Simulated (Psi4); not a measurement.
# PNH4 (SMILES N=[PH3]): a chain of runs

Wanted: a structure relaxation (PBE0-D3(BJ)/cc-pVDZ), then the harmonic vibrations of PNH4. The job is set up through an ASE script.

The calculation is run with Psi4 1.11.

## Step 1: The molecule

The species is PNH4 (6 atoms), meant as a singlet with charge 0. As SMILES, `N=[PH3]`. Geometry: relaxed at GFN2-xTB. The run starts from this shape.

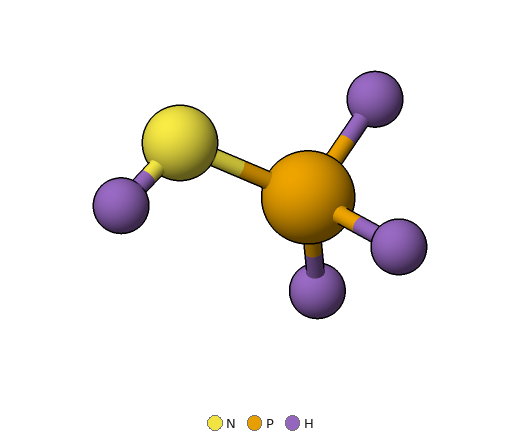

Viewed from a chosen angle; nitrogen yellow, phosphorus amber, hydrogen purple.

## Step 2: A structure relaxation at PBE0-D3(BJ)/cc-pVDZ (density fitting) (run 1)

h4np.xyz reads:

```xyz
6
H4NP
N      0.614450    -0.712610     0.868100
P     -0.156770     0.225050    -0.081540
H      1.035260    -1.519270     0.433750
H     -1.299680    -0.179570    -0.781270
H      0.465280     0.930830    -1.118320
H     -0.658550     1.255570     0.679280
```

h4np_ase.py reads:

```python
import numpy as np
from ase.calculators.psi4 import Psi4
from ase.io import read
from ase.optimize import BFGS

a = read('h4np.xyz')
calc = Psi4(atoms=a, method='pbe0-d3bj2b', basis='cc-pVDZ', memory='1600MB', num_threads=1, charge=0, multiplicity=1, label='calc')
a.calc = calc

opt = BFGS(a)
done = opt.run(fmax=0.01, steps=60)
print('converged:', done)
for s, p in zip(a.symbols, a.positions):
    print(f'{s:2s} {p[0]:12.6f} {p[1]:12.6f} {p[2]:12.6f}')
```

Launch:

```bash
$ python h4np_ase.py
```

calc.dat:

```text
[...]
  Running in c1 symmetry.
[...]
  Nuclear repulsion =   64.420221535191629
[...]
  Multiplicity = 1
[...]
  Nalpha       = 13
  Nbeta        = 13
[...]
    Number of basis functions: 52
[...]
   @DF-RKS iter   1:  -397.99869964156420    4.38869e-02   1.39733e-02 ADIIS/DIIS
[...]
   @DF-RKS iter  11:  -398.25107033844137   -5.68434e-14   1.95751e-09 DIIS
[...]
    Orbital Energies [Eh]
    ---------------------
    Doubly Occupied:
       1A    -77.299098     2A    -14.337556     3A     -6.677571
       4A     -4.813946     5A     -4.813162     6A     -4.812316
       7A     -0.853793     8A     -0.651312     9A     -0.467503
      10A     -0.427904    11A     -0.413157    12A     -0.278182
      13A     -0.233461
[...]
  @DF-RKS Final Energy:  -398.25107033844137
   => Energetics <=
    Nuclear Repulsion Energy =             64.4202215351916294
    One-Electron Energy =                -676.3021886569385970
    Two-Electron Energy =                 237.4290650551888007
    DFT Exchange-Correlation Energy =     -23.7954803069281446
    Empirical Dispersion Energy =          -0.0026879649550662
    VV10 Nonlocal Energy =                  0.0000000000000000
    Total Energy =                       -398.2510703384413091
[...]
 Multipole Moments:
 ------------------------------------------------------------------------------------
     Multipole            Electronic (a.u.)      Nuclear  (a.u.)        Total (a.u.)
 ------------------------------------------------------------------------------------
 L = 1.  Multiply by 2.5417464519 to convert [e a0] to [Debye]
 Dipole X            :          0.1266076           -0.5350327           -0.4084252
 Dipole Y            :         -0.0772403            0.4486727            0.3714324
 Dipole Z            :          0.4064949           -1.3177724           -0.9112775
 Magnitude           :                                                    1.0654576
[...]
  -Total Gradient:
     Atom            X                  Y                   Z
    ------   -----------------  -----------------  -----------------
       1        0.000025205915    -0.000026751467    -0.000014668985
       2       -0.000043168646     0.000110355927     0.000146577669
       3       -0.000004237611    -0.000009074328     0.000028289473
       4       -0.000031344593    -0.000000670737    -0.000018709909
       5        0.000005044369     0.000039466366    -0.000030556116
       6        0.000048693160    -0.000113076415    -0.000108410420
[...]
```

The script printed:

```text
Step     Time          Energy          fmax
BFGS:    0 hh:mm:ss   -10836.842374        1.928900
BFGS:    1 hh:mm:ss   -10836.916807        0.751595
BFGS:    2 hh:mm:ss   -10836.959080        0.518116
BFGS:    3 hh:mm:ss   -10836.961784        0.083476
BFGS:    4 hh:mm:ss   -10836.962105        0.082830
BFGS:    5 hh:mm:ss   -10836.963048        0.075293
BFGS:    6 hh:mm:ss   -10836.963228        0.049457
BFGS:    7 hh:mm:ss   -10836.963329        0.037964
BFGS:    8 hh:mm:ss   -10836.963393        0.031991
BFGS:    9 hh:mm:ss   -10836.963497        0.043591
BFGS:   10 hh:mm:ss   -10836.963562        0.034616
BFGS:   11 hh:mm:ss   -10836.963587        0.012298
BFGS:   12 hh:mm:ss   -10836.963596        0.012075
BFGS:   13 hh:mm:ss   -10836.963604        0.013306
BFGS:   14 hh:mm:ss   -10836.963610        0.009692
converged: True
N      0.640314    -0.740752     0.914088
P     -0.152558     0.223965    -0.063325
H      1.040784    -1.534798     0.407322
H     -1.325132    -0.193390    -0.799109
H      0.483202     0.943119    -1.144658
H     -0.686611     1.301825     0.685595
```

Run time: 43 s. Hardware: 1 thread of AMD EPYC 9R45 (Zen 5), shared host; peak memory 0.73 GiB.

Steps, from the record of the run:

```tsv
step	energy from the first frame kept (eV)	largest force (eV/Å)
0	0.0000	1.9289
1	-0.0744	0.7516
2	-0.1167	0.5181
3	-0.1194	0.0835
4	-0.1197	0.0828
5	-0.1207	0.0753
6	-0.1209	0.0495
7	-0.1210	0.0380
8	-0.1210	0.0320
9	-0.1211	0.0436
10	-0.1212	0.0346
11	-0.1212	0.0123
12	-0.1212	0.0121
13	-0.1212	0.0133
14	-0.1212	0.0097
```

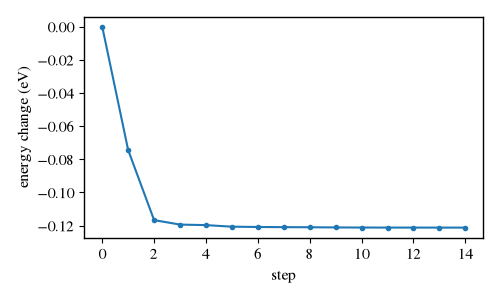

Energy along the run.

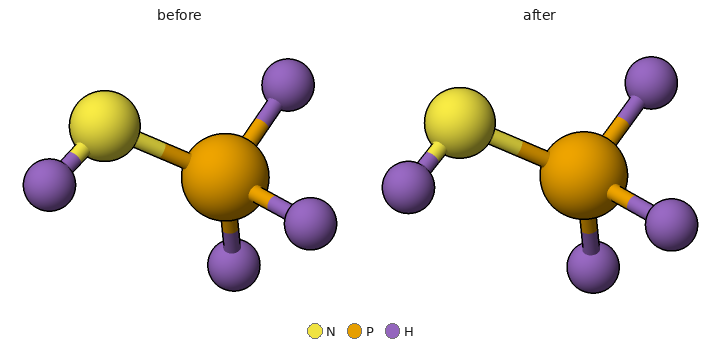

Before and after, at one scale.

After the run. Bond lengths: N1–P2 1.586 Å, N1–H3 1.024 Å, P2–H4 1.446 Å, P2–H5 1.446 Å, P2–H6 1.417 Å. Angles: N1–P2–H4 122.9°, N1–P2–H5 122.9°, N1–P2–H6 109.0°, P2–N1–H3 111.2°, H4–P2–H5 96.9°, H4–P2–H6 100.5°, H5–P2–H6 100.5°.

## Step 3: Vibrational wavenumbers at PBE0-D3(BJ)/cc-pVDZ (density fitting) (run 2)

h4np.sdf reads:

```

     RDKit          3D

  6  5  0  0  0  0  0  0  0  0999 V2000
    0.6309   -0.7326    0.8908 N   0  0  0  0  0  0  0  0  0  0  0  0
   -0.1620    0.2321   -0.0867 P   0  0  0  0  0  5  0  0  0  0  0  0
    1.0313   -1.5267    0.3840 H   0  0  0  0  0  0  0  0  0  0  0  0
   -1.3346   -0.1853   -0.8224 H   0  0  0  0  0  0  0  0  0  0  0  0
    0.4738    0.9512   -1.1680 H   0  0  0  0  0  0  0  0  0  0  0  0
   -0.6960    1.3100    0.6623 H   0  0  0  0  0  0  0  0  0  0  0  0
  2  1  2  0
  3  1  1  0
  4  2  1  0
  5  2  1  0
  6  2  1  0
M  END
$$$$
```

run_ase.py reads:

```python
import numpy as np
from ase.calculators.psi4 import Psi4
from ase.io import read
from ase.vibrations import Vibrations

atoms = read('h4np.sdf')
calc = Psi4(atoms=atoms, method='pbe0-d3(bj)', basis='cc-pVDZ', memory='1600MB', num_threads=1, charge=0, multiplicity=1, label='h4np', reference='rks')
atoms.calc = calc

vib = Vibrations(atoms, delta=0.005)
vib.run()
vib.summary()
```

Launch:

```bash
$ python run_ase.py
```

h4np.dat:

```text
[...]
  Running in c1 symmetry.
[...]
  Nuclear repulsion =   64.407706260765153
[...]
  Multiplicity = 1
[...]
  Nalpha       = 13
  Nbeta        = 13
[...]
    Number of basis functions: 52
[...]
   @DF-RKS iter   1:  -397.99850769447585    4.30486e-02   1.39777e-02 DIIS/ADIIS
[...]
   @DF-RKS iter  11:  -398.25106711773174   -2.84217e-13   1.96743e-09 DIIS
[...]
    Orbital Energies [Eh]
    ---------------------
    Doubly Occupied:
       1A    -77.299243     2A    -14.337524     3A     -6.677661
       4A     -4.814036     5A     -4.813255     6A     -4.812411
       7A     -0.853734     8A     -0.651074     9A     -0.467544
      10A     -0.427951    11A     -0.412777    12A     -0.278160
      13A     -0.233439
[...]
  @DF-RKS Final Energy:  -398.25106711773174
   => Energetics <=
    Nuclear Repulsion Energy =             64.4077062607651527
    One-Electron Energy =                -676.2778464829584664
    Two-Electron Energy =                 237.4166753428907555
    DFT Exchange-Correlation Energy =     -23.7949143635391778
    Empirical Dispersion Energy =          -0.0026878748900154
    VV10 Nonlocal Energy =                  0.0000000000000000
    Total Energy =                       -398.2510671177317363
[...]
 Multipole Moments:
 ------------------------------------------------------------------------------------
     Multipole            Electronic (a.u.)      Nuclear  (a.u.)        Total (a.u.)
 ------------------------------------------------------------------------------------
 L = 1.  Multiply by 2.5417464519 to convert [e a0] to [Debye]
 Dipole X            :          0.1266557           -0.5350330           -0.4083773
 Dipole Y            :         -0.0773658            0.4485744            0.3712086
 Dipole Z            :          0.4008830           -1.3132253           -0.9123423
 Magnitude           :                                                    1.0662721
[...]
  -Total Gradient:
     Atom            X                  Y                   Z
    ------   -----------------  -----------------  -----------------
       1       -0.000022330622     0.000089301107     0.000115975013
       2        0.000318469470    -0.000643215162    -0.000783260286
       3       -0.000022268149     0.000002815478     0.000012556499
       4       -0.000003761962    -0.000055346267    -0.000043767754
       5        0.000041478524    -0.000048615563    -0.000074508252
       6       -0.000311426264     0.000655352219     0.000775569157
[...]
```

Standard output:

```text
---------------------
  #    meV     cm^-1
---------------------
  0    2.5i     20.2i
  1    0.7i      6.0i
  2    0.0i      0.3i
  3    0.0i      0.2i
  4    0.1       0.4
  5    1.1       9.0
  6   51.6     415.8
  7   93.7     755.9
  8   95.5     770.1
  9  116.2     936.9
 10  131.7    1062.2
 11  136.5    1100.7
 12  138.4    1116.0
 13  149.5    1205.7
 14  282.2    2276.0
 15  287.4    2318.4
 16  310.1    2501.2
 17  439.5    3545.0
---------------------
Zero-point energy: 1.117 eV
```

It took 1.7 min on 1 thread of AMD EPYC 9R45 (Zen 5), shared host; peak memory 1.1 GiB.

## Step 4: What came out

| quantity | value |
| --- | --- |
| run 1, PBE0-D3(BJ)/cc-pVDZ: total energy at the end | -398.25107 Eh |
| run 1, PBE0-D3(BJ)/cc-pVDZ: dipole moment | 2.71 D |
| run 1, PBE0-D3(BJ)/cc-pVDZ: HOMO energy | -6.35 eV |
| run 1, PBE0-D3(BJ)/cc-pVDZ: LUMO energy | 0.98 eV |
| run 1, PBE0-D3(BJ)/cc-pVDZ: HOMO–LUMO gap | 7.33 eV |
| run 1, PBE0-D3(BJ)/cc-pVDZ: dispersion energy | -7.06 kJ/mol |

What this shows: The optimisation (run 1, PBE0-D3(BJ)/cc-pVDZ) took 14 steps and changed the energy by -0.121 eV.
